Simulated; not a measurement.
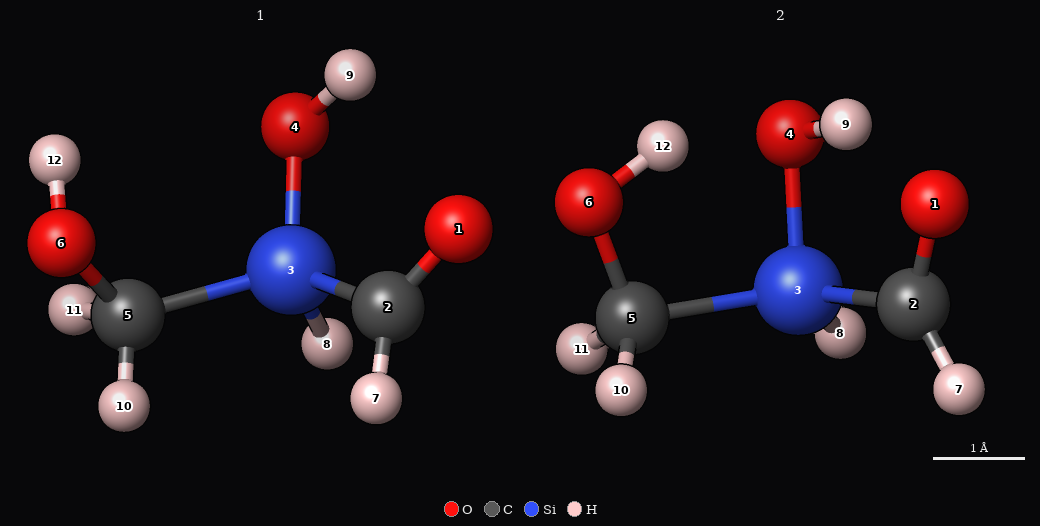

Two geometries of C2H6O3Si, drawn at one scale. One is the start of a relaxation, the other its converged end. The picture is a ball-and-stick view, seen at a tilt.

Method: RKS r2SCAN/STO-3G. Settings: no spin polarisation; force threshold 0.02 eV/Å; at most 40 steps.

Which one is relaxed?

Answer. Structure 2 is the relaxed one. The run prepares the start of a later molecular dynamics calculation, from a guessed geometry. H12 moves most after the best rigid fit: 1.07 Å. Largest moves by element: H 1.07 Å, O 0.66 Å, Si 0.30 Å, C 0.20 Å. Some distances before and after: O6–H12 0.994 → 1.075 Å, Si3–H8 1.528 → 1.451 Å, Si3–O4 1.660 → 1.733 Å, O1–C2 1.208 → 1.273 Å. Bond angles that change, for instance: C2–Si3–O4 115.5° → 93.5°, O4–Si3–C5 109.3° → 95.2°, C5–Si3–H8 104.6° → 118.4°. Among other motions, groups turn about C5–O6 by about 50°. Over 18 accepted moves (19 points after the start) the energy falls by 109.0 kJ/mol. Largest force component: 5.1 eV/Å at the start, 0.018 eV/Å at the end. The line search rejected the trial step at point 2 of the run, counted from 0. The run took roughly 100 core-seconds on a shared host.

Limits of the set-up: STO-3G is a minimal basis, so the numbers are rough.
